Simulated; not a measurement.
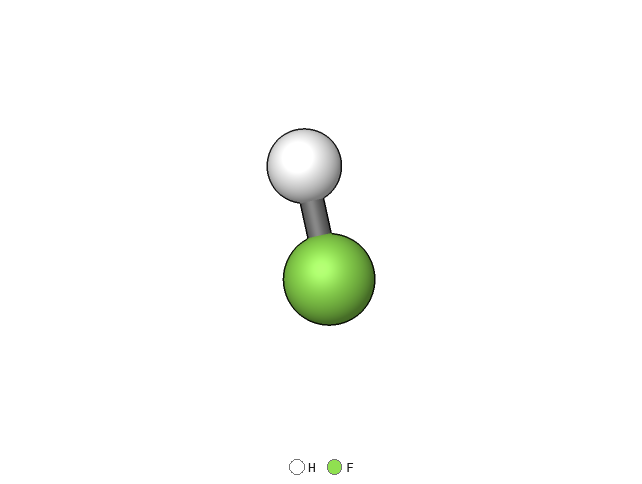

A ball-and-stick model of a molecule.

The computed structure is the end point of a PBE0-D4/def2-TZVP optimisation.

Description:

The molecule is HF. This geometry has C∞v symmetry.

Run time: the PBE0-D4/def2-TZVP relaxation behind this (2 atoms in its input) took 0.4 s on 4 threads of AMD EPYC 7R13. The host was shared with other jobs. The program was a development build.
